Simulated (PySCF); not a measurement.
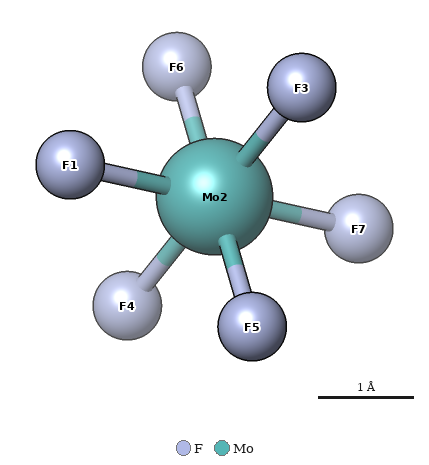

Fig. 1: The structure (ball-and-stick view, seen at a tilt; atoms are numbered from 1 in the order of the input). Sticks mark near contacts.

**Run report: MoF₆, excited-state calculation**

System: MoF₆, SMILES [F][Mo@OH10]([F])([F])([F])([F])[F].
Method: TDDFT PBE/def2-TZVPD, vertical, gas phase, core orbitals frozen in the response (PySCF 2.14.0).

The geometry comes from this level: PBE0-D3(BJ)/def2-TZVP.

### Input
```
{"job": {"kind": "uv", "xc": "PBE", "basis": "def2-TZVPD", "nstates": 12, "ntriplets": 4}, "charge": 0, "multiplicity": 1}
F     -1.213533    -0.160744    -1.342965
Mo    -0.000127     0.000100    -0.000251
F      0.655726     1.509456    -0.770538
F     -0.655518    -1.509553     0.769836
F     -1.183178     0.998666     0.951234
F      1.183109    -0.998612    -0.951352
F      1.213271     0.160538     1.342505
```

The first line tells a small driver script what to run in PySCF; the rest is the geometry in Å.

Run on 4 threads of AMD EPYC (Zen 3), 189 GiB of memory available, shared host.

### The program's output
```
coarse grid: 39976 points
cycle   1  E = -666.7514412936  dE = -5.787e+00  |g| = 1.759e+00  |ddm| = 4.041e+00
cycle   2  E = -656.3901220469  dE =  1.036e+01  |g| = 7.465e+00  |ddm| = 4.183e+00
cycle   3  E = -667.1920476571  dE = -1.080e+01  |g| = 7.732e-01  |ddm| = 3.906e+00
cycle   4  E = -667.1926782876  dE = -6.306e-04  |g| = 6.406e-01  |ddm| = 5.465e-01
cycle   5  E = -667.2694922878  dE = -7.681e-02  |g| = 1.023e-01  |ddm| = 2.599e-01
cycle   6  E = -667.2705191630  dE = -1.027e-03  |g| = 6.918e-02  |ddm| = 5.325e-02
cycle   7  E = -667.2713456425  dE = -8.265e-04  |g| = 8.544e-03  |ddm| = 3.440e-02
cycle   8  E = -667.2713501727  dE = -4.530e-06  |g| = 6.746e-03  |ddm| = 5.627e-03
cycle   9  E = -667.2713580823  dE = -7.910e-06  |g| = 6.025e-04  |ddm| = 3.408e-03
final grid: 84032 points
cycle  10  E = -667.2713987442  dE = -2.403e-06  |g| = 2.345e-03  |ddm| = 1.093e-02
cycle  11  E = -667.2713862696  dE =  1.247e-05  |g| = 8.793e-03  |ddm| = 4.697e-03
cycle  12  E = -667.2713996704  dE = -1.340e-05  |g| = 1.622e-04  |ddm| = 3.765e-03
cycle  13  E = -667.2713996721  dE = -1.638e-09  |g| = 1.348e-04  |ddm| = 1.385e-04
cycle  14  E = -667.2713996749  dE = -2.848e-09  |g| = 5.322e-05  |ddm| = 8.777e-05
cycle  15  E = -667.2713996754  dE = -4.709e-10  |g| = 9.805e-06  |ddm| = 2.842e-05
```

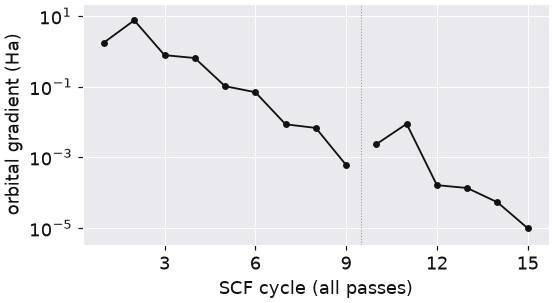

Fig. 2: Convergence of the self-consistent field: orbital gradient against the SCF cycle. The dotted line marks the change from a coarse to the final integration grid. The first 9 cycles use a coarse grid, the final grid takes over at cycle 10, and the field converges after 15 cycles in all.

```
converged SCF energy = -667.2713996754

Static polarisability (au): isotropic 51.681, principal 51.649 51.689 51.704

Singlet excitations
state   eV       nm        f      main configurations
  1   4.6040    269.3   0.00000   H-2->L 0.25, H->L 0.23, H->L+2 0.20
  2   4.6044    269.3   0.00000   H->L+1 0.44, H-2->L 0.20, H-1->L+2 0.18
  3   4.6053    269.2   0.00000   H-2->L+2 0.42, H-1->L+1 0.32
  4   4.6879    264.5   0.00000   H-1->L 0.32, H->L+1 0.30, H-2->L 0.12
  5   4.6881    264.5   0.00000   H-2->L 0.30, H->L+2 0.25, H->L 0.15
  6   4.6892    264.4   0.00000   H-2->L+2 0.32, H-1->L+1 0.22, H-1->L+2 0.18
  7   4.7706    259.9   0.00000   H-2->L+1 0.21, H->L 0.20, H->L+2 0.13
  8   5.2558    235.9   0.00000   H-3->L+2 0.27, H-5->L 0.26, H-4->L+1 0.20
  9   5.2570    235.8   0.00000   H-6->L+2 0.24, H-8->L 0.22, H-5->L+1 0.10
 10   5.2573    235.8   0.00000   H-6->L+1 0.27, H-7->L+2 0.16, H-7->L 0.11
 11   5.2835    234.7   0.00000   H-4->L+1 0.29, H-5->L+2 0.20, H-5->L 0.17
 12   5.2840    234.6   0.00000   H-7->L 0.16, H-6->L+2 0.15, H-3->L+1 0.15

Triplet excitations (Tamm-Dancoff, eV): 4.2641 4.2649 4.3684 4.4812
```

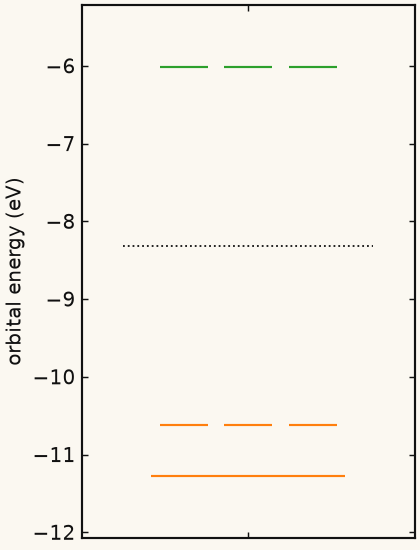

Fig. 3: Orbital energies near the frontier; the dotted line parts filled from empty levels, and levels within 0.02 eV of each other stand side by side. Highest filled −10.62 eV, lowest empty −6.02 eV, 4.60 eV apart.

### Key numbers

| quantity | value |
| --- | --- |
| outcome | converged |
| total energy | −667.271400 hartree |
| HOMO | −10.62 eV |
| LUMO | −6.02 eV |
| dipole moment | 0.00 D |
| mean polarisability | 51.68 a.u. |
| lowest singlet excitation | 4.60 eV |
| wall time | 57 s (CPU time 2.1 min) |
| peak memory | 1.2 GiB |

### Notes

Spin–orbit coupling is left out, which matters for the heavy atoms.
